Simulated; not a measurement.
## Run report: SiH$_{5}$F, nudged elastic band

- system: SiH$_{5}$F
- method: RKS CAM-B3LYP-D4/def2-SVP

One setting was made poor on purpose. It belongs to a series of runs on one base structure; here: band between the two ends.

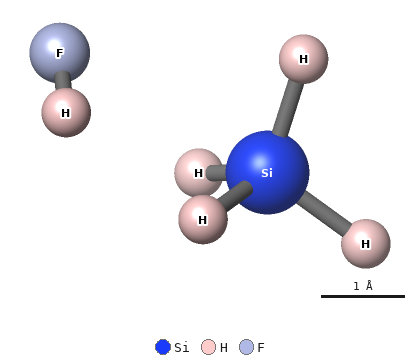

The input geometry (ball-and-stick view, seen at a tilt). Bond lengths as drawn: F–H 0.93 Å and H–Si 1.48 to 1.49 Å.

Results in brief:

| quantity | value |
| --- | --- |
| outcome | converged |
| highest image above the start | 1.383 eV |
| highest image above the end | 2.374 eV |
| hardware | 1 thread of Arm Neoverse V1, 24 GiB of memory available, shared host |
| wall time | 70 s |
| peak memory | 0.11 GiB |

Notes:

A deliberately poor setting: spring. Whether the highest image is a saddle point, and of what order, was not checked.

Input file:
```yaml
crystal:
  periodic: [false, false, false]
  atoms:
    - { symbol: Si, position_ang: [0.273168, 0.0, -0.110041] }
    - { symbol: H, position_ang: [0.271482, -1.0e-06, 1.383098] }
    - { symbol: H, position_ang: [1.692323, 0.0, -0.557817] }
    - { symbol: H, position_ang: [-0.403036, 1.222858, -0.607823] }
    - { symbol: H, position_ang: [-0.403036, -1.222858, -0.607825] }
    - { symbol: F, position_ang: [-2.416627, -4.0e-06, 1.234221] }
    - { symbol: H, position_ang: [-1.779974, 5.0e-06, 1.906586] }
basis:
  gaussian: { orbitals: def2-SVP }
hamiltonian:
  xc: cam_b3lyp
  dispersion: d4
neb:
  order_check: false
  images: 5
  f_tol: 0.03
  max_iterations: 60
  spring: 50.0
  final_atoms:
    - { symbol: Si, position_ang: [-0.22952926, -4.9e-07, -0.74611425] }
    - { symbol: H, position_ang: [-0.60809546, 1.43e-06, 3.46380333] }
    - { symbol: H, position_ang: [1.12235281, 3.1e-07, -0.13374904] }
    - { symbol: H, position_ang: [-0.43147796, 1.21882903, -1.56730593] }
    - { symbol: H, position_ang: [-0.43147706, -1.21883097, -1.56730473] }
    - { symbol: F, position_ang: [-1.33125577, -3.1e-07, 0.44984563] }
    - { symbol: H, position_ang: [-0.85621731, 9.9e-07, 2.741224] }
  initial_path:
    images:
      - { positions_ang: [[0.273168, 0.0, -0.110041], [0.271482, -1.0e-06, 1.383098], [1.692323, 0.0, -0.557817], [-0.403036, 1.222858, -0.607823], [-0.403036, -1.222858, -0.607825], [-2.416627, -4.0e-06, 1.234221], [-1.779974, 5.0e-06, 1.906586]] }
      - { positions_ang: [[0.18552956, 0.0, -0.06968068], [0.16776597, -4.8e-07, 1.52884916], [1.59486135, 9.0e-08, -0.51754592], [-0.48994966, 1.21237188, -0.56986261], [-0.48994943, -1.21237212, -0.56986369], [-2.21078547, -2.78e-06, 1.00859627], [-1.52317233, 3.41e-06, 1.82990647]] }
      - { positions_ang: [[0.09789111, 0.0, -0.02932036], [0.06404995, 4.0e-08, 1.67460031], [1.49739971, 1.8e-07, -0.47727483], [-0.57686332, 1.20188577, -0.53190222], [-0.57686286, -1.20188623, -0.53190239], [-2.00494394, -1.57e-06, 0.78297154], [-1.26637065, 1.82e-06, 1.75322694]] }
      - { positions_ang: [[0.01025267, 0.0, 0.01103997], [-0.03966608, 5.5e-07, 1.82035147], [1.39993806, 2.7e-07, -0.43700375], [-0.66377698, 1.19139965, -0.49394183], [-0.66377628, -1.19140035, -0.49394108], [-1.79910241, -3.5e-07, 0.55734682], [-1.00956898, 2.3e-07, 1.67654741]] }
      - { positions_ang: [[-0.06967464, -1.6e-07, -0.24134477], [-0.22914254, 8.5e-07, 2.36816876], [1.30740965, 2.8e-07, -0.33591885], [-0.58634397, 1.20054278, -0.85172986], [-0.58634321, -1.20054389, -0.85172897], [-1.64315353, -3.4e-07, 0.52151309], [-0.95845176, 4.8e-07, 2.03143961]] }
      - { positions_ang: [[-0.14960195, -3.3e-07, -0.49372951], [-0.418619, 1.14e-06, 2.91598604], [1.21488123, 3.0e-07, -0.23483394], [-0.50891096, 1.20968591, -1.2095179], [-0.50891013, -1.20968743, -1.20951685], [-1.48720465, -3.2e-07, 0.48567936], [-0.90733453, 7.3e-07, 2.38633181]] }
      - { positions_ang: [[-0.22952926, -4.9e-07, -0.74611425], [-0.60809546, 1.43e-06, 3.46380333], [1.12235281, 3.1e-07, -0.13374904], [-0.43147796, 1.21882903, -1.56730593], [-0.43147706, -1.21883097, -1.56730473], [-1.33125577, -3.1e-07, 0.44984563], [-0.85621731, 9.9e-07, 2.741224]] }
```

Launch command:
```bash
dft run input.yaml --threads 1 --pin off --max-ram 2048MiB --backend cpu --events-out ev --progress --plain --runs-dir out
```

Log:
```
Engine: dft, aarch64-unknown-linux-gnu
Functional definition: CAM-B3LYP
  parameter alpha = 0.19
  parameter beta = 0.46
  parameter omega = 0.33/bohr
  parameter ac = 0.81
  exchange = (1 - alpha - beta)*b88_x + beta*b88_x_sr(omega) + alpha*exact_x + beta*exact_x_lr(omega)
  correlation = (1 - ac)*vwn5_c + ac*lyp_c
591 factors; integrals over basis functions are off by at most 3.3e-4 eV
225 factors; integrals over basis functions are off by at most 1.3e-6 eV
mean field evaluation 1: about -10668.7958 eV, gradient 2.8e1 eV
mean field evaluation 2: about -10668.6848 eV, gradient 3.2e1 eV
mean field evaluation 4: about -10670.0617 eV, gradient 2.1e-1 eV
mean field evaluation 8: about -10670.0609 eV, gradient 1.1e-3 eV
mean field -10670.06094181 eV, -392.1175071845 hartree, gradient 2.1e-5 eV, S^2 0.000000; 0 other end points of the search recorded, 0 dependent functions left out
the calculation of the forces begins
reference -10670.06104124 eV, -392.1175108384 hartree; 14, 14 occupied and 43, 43 virtual orbitals, 591 factors
589 factors; integrals over basis functions are off by at most 3.5e-4 eV
225 factors; integrals over basis functions are off by at most 8.7e-6 eV
mean field evaluation 16: about -10671.0549 eV, gradient 1.9e-1 eV
mean field -10671.05375215 eV, -392.1539922914 hartree, gradient 5.6e-5 eV, S^2 0.000000; 0 other end points of the search recorded, 0 dependent functions left out
[... from here on the field's lines of each further geometry are left out, up to the last ...]
NEB iter   1: max|band force component| = 1.299e1 eV/Å  barrier→ = 2.8524 eV  barrier← = 3.8429 eV  Δτ_max = 0.2000 Å  (146 SCF iters)
NEB iter   2: max|band force component| = 6.851e0 eV/Å  barrier→ = 1.9980 eV  barrier← = 2.9885 eV  Δτ_max = 0.2000 Å  (132 SCF iters)
NEB iter   3: max|band force component| = 2.375e0 eV/Å  barrier→ = 1.4064 eV  barrier← = 2.3969 eV  Δτ_max = 0.2000 Å  (122 SCF iters)
NEB iter   4: max|band force component| = 1.043e0 eV/Å  barrier→ = 1.5346 eV  barrier← = 2.5251 eV  Δτ_max = 0.1862 Å  (119 SCF iters)
NEB iter   5: max|band force component| = 1.139e0 eV/Å  barrier→ = 1.5316 eV  barrier← = 2.5221 eV  Δτ_max = 0.0936 Å  (113 SCF iters)
NEB iter   6: max|band force component| = 4.487e-1 eV/Å  barrier→ = 1.4119 eV  barrier← = 2.4024 eV  CI = image 2  Δτ_max = 0.0589 Å  (113 SCF iters)
NEB iter   7: max|band force component| = 2.828e-1 eV/Å  barrier→ = 1.3885 eV  barrier← = 2.3790 eV  CI = image 2  Δτ_max = 0.0173 Å  (107 SCF iters)
NEB iter   8: max|band force component| = 8.706e-2 eV/Å  barrier→ = 1.3840 eV  barrier← = 2.3744 eV  CI = image 2  Δτ_max = 0.0080 Å  (100 SCF iters)
NEB iter   9: max|band force component| = 3.239e-2 eV/Å  barrier→ = 1.3835 eV  barrier← = 2.3740 eV  CI = image 2  Δτ_max = 0.0045 Å  (90 SCF iters)
the calculation of the forces begins
reference -10671.04214106 eV, -392.1535655919 hartree; 14, 14 occupied and 43, 43 virtual orbitals, 594 factors
593 factors; integrals over basis functions are off by at most 5.9e-4 eV
225 factors; integrals over basis functions are off by at most 1.1e-6 eV
mean field evaluation 384: about -10668.6668 eV, gradient 1.9e-2 eV
mean field -10668.67114558 eV, -392.0664331152 hartree, gradient 8.1e-5 eV, S^2 0.000000; 1 other end points of the search recorded, 0 dependent functions left out
the calculation of the forces begins
reference -10668.67124745 eV, -392.0664368586 hartree; 14, 14 occupied and 43, 43 virtual orbitals, 593 factors
NEB iter  10: max|band force component| = 4.735e-3 eV/Å  barrier→ = 1.3835 eV  barrier← = 2.3740 eV  CI = image 2  Δτ_max = 0.0000 Å  (189 SCF iters)
```

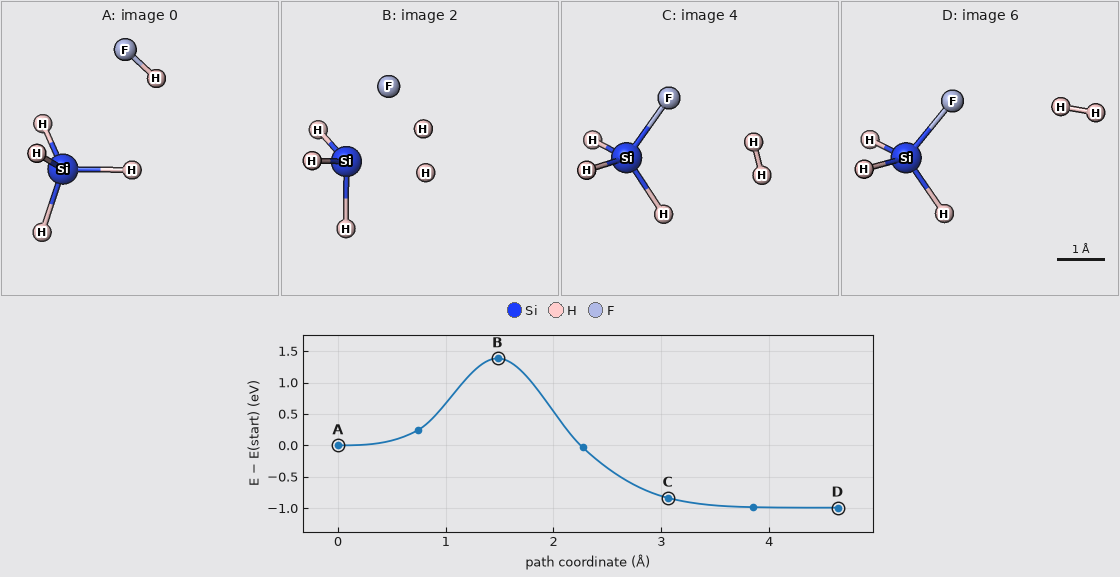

Images of the last band (counted from 0; ball-and-stick, seen at a tilt) above the energy along the path; the line is a cubic interpolation that uses the forces. The highest image is number 2, 1.383 eV above the start and 2.374 eV above the end (the climbing image); the end lies 0.990 eV below the start. The path is 4.63 Å long. The band converged in 10 iterations.

```
Total energy: -10668.73227560 eV, -392.0686796019 hartree
Atom 0 at    -0.198183     0.000000    -0.045989 Å, force     0.004731     0.000001     0.000887 eV/Å
Atom 1 at     0.054323    -0.000001     1.663762 Å, force     0.001423    -0.000001     0.001220 eV/Å
Atom 2 at     1.301570     0.000001    -0.076632 Å, force    -0.004022    -0.000000    -0.000670 eV/Å
Atom 3 at    -0.563735     1.271693    -0.711179 Å, force     0.000268     0.000676    -0.000062 eV/Å
Atom 4 at    -0.563734    -1.271694    -0.711177 Å, force     0.000268    -0.000676    -0.000062 eV/Å
Atom 5 at    -1.873009     0.000001     0.894010 Å, force    -0.003210    -0.000000     0.000224 eV/Å
Atom 6 at    -0.922932    -0.000000     1.627605 Å, force     0.000541     0.000001    -0.001537 eV/Å
Dipole moment:     0.170523    -0.000000     0.067603 e Å
this run last wrote the band of iteration 10 to [file]
```

The last band as extended XYZ (Å, eV, eV/Å):
```
7
Properties=species:S:1:pos:R:3:forces:R:3 image=0 energy=-10670.11567
Si    0.2732    0.0000   -0.1100    0.0004   0.0000   0.0002
H     0.2715    0.0000    1.3831    0.0008   0.0000  -0.0012
H     1.6923    0.0000   -0.5578    0.0001   0.0000   0.0000
H    -0.4030    1.2229   -0.6078   -0.0002   0.0004   0.0004
H    -0.4030   -1.2229   -0.6078   -0.0002  -0.0004   0.0004
F    -2.4166    0.0000    1.2342   -0.0017   0.0000  -0.0024
H    -1.7800    0.0000    1.9066    0.0007   0.0000   0.0025
7
Properties=species:S:1:pos:R:3:forces:R:3 image=1 energy=-10669.87520
Si    0.0869    0.0000   -0.0529    0.3897   0.0000  -0.0095
H     0.1118    0.0000    1.4667    0.0852   0.0000  -0.2739
H     1.5385    0.0000   -0.3001    0.3232   0.0000  -0.3151
H    -0.5173    1.2316   -0.6224    0.0583  -0.0549   0.1229
H    -0.5173   -1.2316   -0.6224    0.0583   0.0549   0.1229
F    -2.1331    0.0000    1.1349   -0.3541   0.0000   0.3383
H    -1.3351    0.0000    1.6365   -0.5605   0.0000   0.0144
7
Properties=species:S:1:pos:R:3:forces:R:3 image=2 energy=-10668.73217
Si   -0.1982    0.0000   -0.0460    0.0047   0.0000   0.0009
H     0.0543    0.0000    1.6638    0.0014   0.0000   0.0012
H     1.3016    0.0000   -0.0766   -0.0040   0.0000  -0.0007
H    -0.5637    1.2717   -0.7112    0.0003   0.0007  -0.0001
H    -0.5637   -1.2717   -0.7112    0.0003  -0.0007  -0.0001
F    -1.8730    0.0000    0.8940   -0.0032   0.0000   0.0002
H    -0.9229    0.0000    1.6276    0.0005   0.0000  -0.0015
7
Properties=species:S:1:pos:R:3:forces:R:3 image=3 energy=-10670.14557
Si   -0.3863    0.0000   -0.2443   -0.4068   0.0000  -0.4300
H     0.0983    0.0000    1.9862    0.1213   0.0000   0.6745
H     1.0743    0.0000    0.1307   -0.4926   0.0000   0.4062
H    -0.5505    1.2901   -0.9333    0.0057   0.0390  -0.4682
H    -0.5505   -1.2901   -0.9333    0.0057  -0.0390  -0.4682
F    -1.7816    0.0000    0.6598    0.2054   0.0000  -0.4645
H    -0.6695    0.0000    1.9746    0.5613   0.0000   0.7503
7
Properties=species:S:1:pos:R:3:forces:R:3 image=4 energy=-10670.94894
Si   -0.3815    0.0000   -0.4493   -0.0270   0.0000  -0.1267
H     0.0364    0.0000    2.4625    0.0370   0.0000   0.2712
H     0.8880    0.0000    0.3206   -0.1210   0.0000   0.0511
H    -0.4471    1.2458   -1.2444    0.0047  -0.0272  -0.1849
H    -0.4471   -1.2458   -1.2444    0.0047   0.0272  -0.1849
F    -1.7076    0.0000    0.4947    0.0557   0.0000  -0.0395
H    -0.7068    0.0000    2.3008    0.0457   0.0000   0.2137
7
Properties=species:S:1:pos:R:3:forces:R:3 image=5 energy=-10671.09795
Si   -0.3249    0.0000   -0.6225    0.0004   0.0000  -0.0087
H    -0.2184    0.0000    3.0813   -0.0071   0.0000   0.0301
H     0.9091    0.0000    0.2008    0.0008   0.0000  -0.0092
H    -0.3922    1.2204   -1.4626   -0.0012  -0.0012  -0.0110
H    -0.3922   -1.2204   -1.4626   -0.0012   0.0012  -0.0110
F    -1.6051    0.0000    0.3794    0.0052   0.0000  -0.0027
H    -0.7422    0.0000    2.5265    0.0031   0.0000   0.0125
7
Properties=species:S:1:pos:R:3:forces:R:3 image=6 energy=-10671.10616
Si   -0.2295    0.0000   -0.7461   -0.0157   0.0000   0.0236
H    -0.6081    0.0000    3.4638   -0.0045   0.0000  -0.0135
H     1.1224    0.0000   -0.1337   -0.0052   0.0000  -0.0027
H    -0.4315    1.2188   -1.5673    0.0001  -0.0019   0.0009
H    -0.4315   -1.2188   -1.5673    0.0001   0.0019   0.0009
F    -1.3313    0.0000    0.4498    0.0209   0.0000  -0.0227
H    -0.8562    0.0000    2.7412    0.0043   0.0000   0.0135
```
